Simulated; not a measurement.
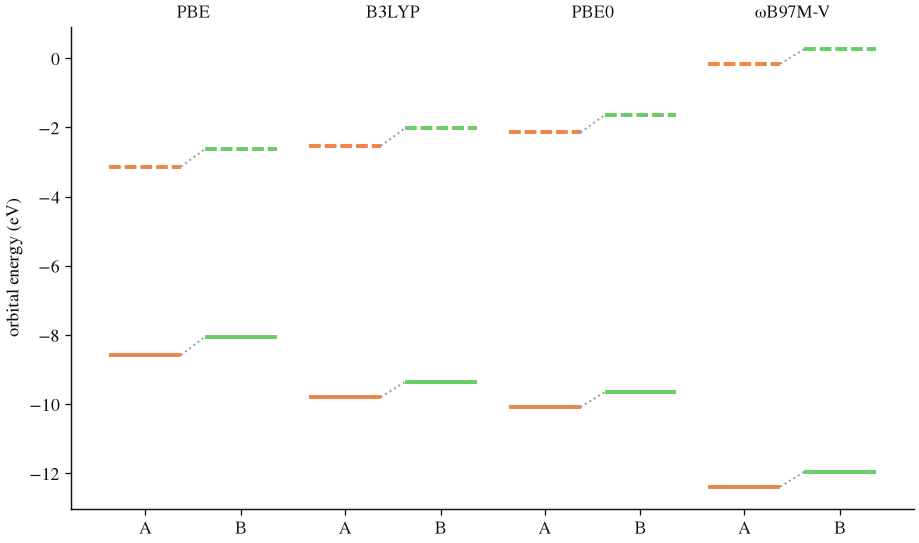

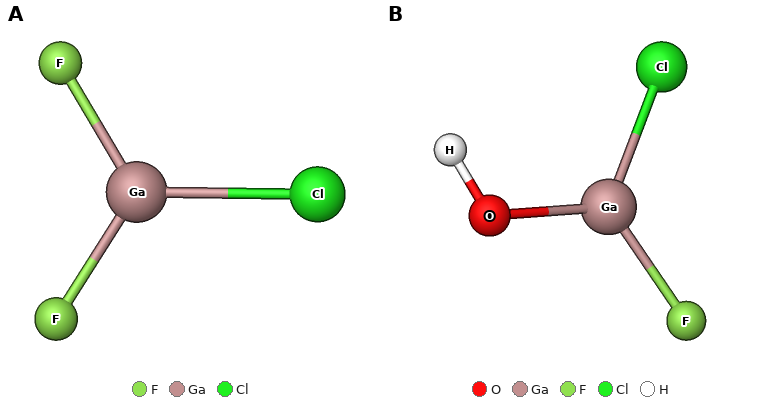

One change: A, GaClF₂ (SMILES [F][Ga]([F])[Cl]), becomes B, GaHOClF (SMILES [OH][Ga]([F])[Cl]). F on Ga is replaced by OH. HOMO (solid) and LUMO (dashed) computed in def2-TZVPP at PBE0-D4/def2-TZVP geometries, both minima by their frequencies, gas phase. Empty levels above zero depend strongly on the basis.

What does the change do to HOMO and LUMO?

Answer. PBE: the HOMO rises by 0.53 eV, the LUMO rises by 0.51 eV, and the separation goes from 5.45 to 5.43 eV. B3LYP: the HOMO rises by 0.43 eV, the LUMO rises by 0.50 eV, and the separation goes from 7.27 to 7.34 eV. PBE0: the HOMO rises by 0.43 eV, the LUMO rises by 0.49 eV, and the separation goes from 7.95 to 8.01 eV. ωB97M-V: the HOMO rises by 0.44 eV, the LUMO rises by 0.43 eV, and the separation goes from 12.23 to 12.22 eV.

Do the functionals agree on the effect?

Answer. They agree on the direction for both levels; the HOMO shift lies between 0.43 and 0.53 eV and the LUMO shift between 0.43 and 0.51 eV, while the separations themselves differ by up to 6.8 eV between functionals.
